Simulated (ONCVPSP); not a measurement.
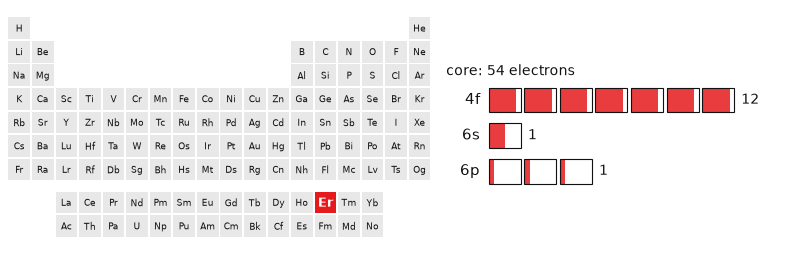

Fig. 1: Left, the place of erbium in the periodic table; right, the valence shells of the reference configuration: a box for each of the 2l + 1 orbitals, shaded by the share of the shell that is filled, with the electron count at the right.

## Pseudopotential generation for Er

- system: erbium (Er, Z = 68), core [Xe], reference valence 4f12 6s1 6p1, valence charge 14.
- method: ONCV potential, LDA (Perdew-Wang 92), scalar-relativistic, made with ONCVPSP 4.0.1

## Input
```
# ATOM AND REFERENCE CONFIGURATION
# atsym  z   nc   nv     iexc    psfile
  Er 68.00   11    3  -001012      upf
#
#   n    l    f
    1    0    2.00
    2    0    2.00
    2    1    6.00
    3    0    2.00
    3    1    6.00
    3    2   10.00
    4    0    2.00
    4    1    6.00
    4    2   10.00
    5    0    2.00
    5    1    6.00
    4    3   12.00
    6    0    1.00
    6    1    1.00
#
# PSEUDOPOTENTIAL AND OPTIMIZATION
# lmax
    3
#
#   l,   rc,      ep,       ncon, nbas, qcut
    0    3.30    0.00    4    7    2.40
    1    3.45    0.00    3    5    1.90
    2    2.95    0.09    5    8    2.90
    3    0.90    0.00    3    8   16.30
#
# LOCAL POTENTIAL
# lloc, lpopt,  rc(5),   dvloc0
    4    4    0.90    0.00
#
# VANDERBILT-KLEINMAN-BYLANDER PROJECTORs
# l, nproj, debl
    0    2    0.50
    1    2    3.60
    2    2    0.70
    3    2    1.80
#
# MODEL CORE CHARGE
# icmod, fcfact, rcfact
    0    0.00    0.00
#
# LOG DERIVATIVE ANALYSIS
# epsh1, epsh2, depsh
   -2.00    5.00    0.02
#
# OUTPUT GRID
# rlmax, drl
    6.00    0.01
#
# TEST CONFIGURATIONS
# ncnf
    4
# nvcnf
#   n    l    f
    3
    4    3   12.00
    6    0    2.00
    6    1    0.00
#
    3
    4    3   12.00
    6    0    1.00
    6    1    0.00
#
    3
    4    3   12.00
    6    0    0.00
    6    1    0.00
#
    3
    4    3   11.00
    6    0    2.00
    6    1    0.00
#
```

Launched with:
```bash
oncvpsp.x < Er.dat > Er.out
```

## Log (extracts)
```
ONCVPSP  (Optimized Norm-Conservinng Vanderbilt PSeudopotential)
scalar-relativistic version 4.0.1

ONCVPSP  (Optimized Norm-Conservinng Vanderbilt PSeudopotential)
scalar-relativistic version 4.0.1 03/01/2019

While it is not required under the terms of the GNU GPL, it is
suggested that you cite D. R. Hamann, Phys. Rev. B 88, 085117 (2013)
in any publication utilizing these pseudopotentials.

test_data: must have ncon+3 <= nbas <= ncon+5, l=   1
 for nproj=2
ERROR: test_data found   1 ERROR; stopping
```

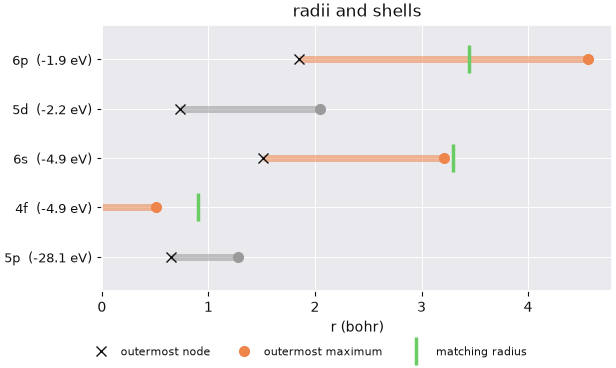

Fig. 2: Outer shells of the all-electron reference atom: each bar runs from the outermost node (or the nucleus) to the outermost maximum of u(r); the tick is the radius chosen for the pseudo-wave. Shells without a tick have no pseudo-wave of their own. Levels, nodes and maxima are from ld1.x, scalar-relativistic.

- Radii against the shells: 4f: 0.90 bohr, outside the maximum; 6s: 3.30 bohr, outside the maximum; 6p: 3.45 bohr, between node and maximum.

## Outcome

| quantity | value |
| --- | --- |
| outcome | refused by the program |
| hardware | 1 CPU thread, shared host |

## Diagnosis

The generator stopped with the message “test_data: must have ncon+3 <= nbas <= ncon+5, l= 1”. In words: the input breaks a rule of the program on the basis size: nbas must lie between ncon + 3 and ncon + 5.

Run time: the ONCVPSP run behind this lasted 0.01 s of wall time on one thread (processor not recorded).
